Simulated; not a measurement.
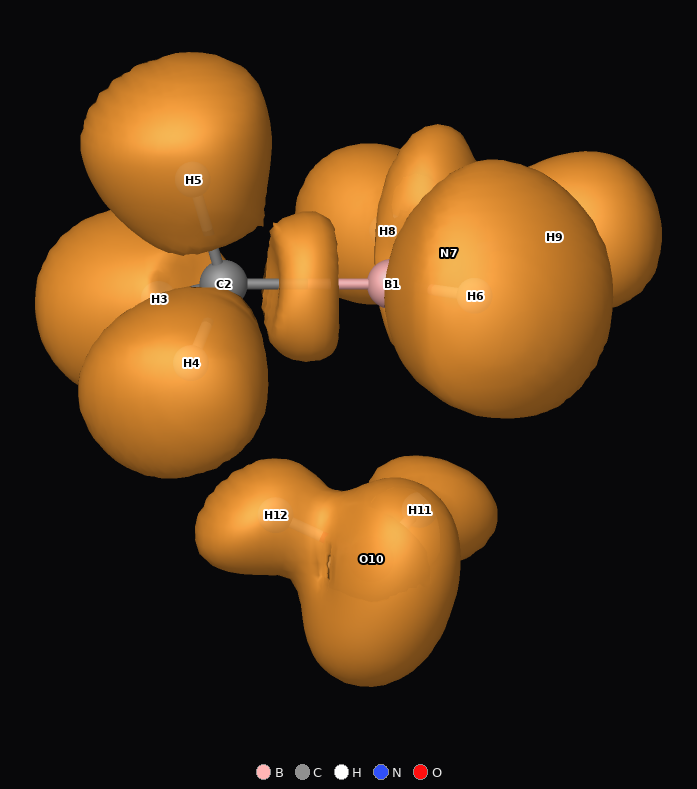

*CH6BN···H2O. Isosurface of the electron localisation function at 0.75 (orange), seen at a tilt. Only the valence region is drawn (cores and ρ < 0.01 e/Å³ removed).*

Not at a stationary point (largest force 0.9 eV/Å).

All numbers below come from an electronic-structure code, RKS B3LYP/6-31G*.

| atom | x (Å) | y (Å) | z (Å) |
| --- | --- | --- | --- |
| B | -0.0612 | 0.1399 | 0.1890 |
| C | -0.0862 | 0.1912 | 1.7816 |
| H | -1.0265 | -0.1513 | 2.2382 |
| H | 0.7461 | -0.3640 | 2.2304 |
| H | 0.0482 | 1.2347 | 2.1017 |
| H | 0.9627 | 0.2399 | -0.4207 |
| N | -1.2613 | 0.1390 | -0.5495 |
| H | -2.1792 | 0.1575 | -0.1231 |
| H | -1.2862 | 0.2535 | -1.5534 |
| O | 0.0653 | -2.4661 | 0.3981 |
| H | -0.6556 | -2.1753 | -0.1817 |
| H | -0.1715 | -2.0654 | 1.2661 |

What do the ELF domains correspond to?

Answer. At this value the surface marks out one region between bonded B–C atoms (shared pairs), four regions around hydrogen nuclei, one joined region spread over several atoms (H, N), in which their bonds and any lone pairs are merged and one joined region spread over several atoms (H, O), in which their bonds and any lone pairs are merged.

Values along some short contacts:
B1···O10 (2.62 Å): the ELF is about 0.10 at the midpoint. B–N (1.41 Å): the ELF peaks at about 0.95 between the atoms, as expected for a polar covalent bond.

The B3LYP/6-31G* relaxation behind this (12 atoms in its input) took 41 s of wall time on one thread of Arm Neoverse V2, with a peak memory of 0.14 GiB. The command was `dft run input.yaml --threads 1 --pin off --max-ram 2048MiB --backend cpu --events-out ev --progress --plain --runs-dir out`. The host was shared, so the time is rough. The program was a development build.
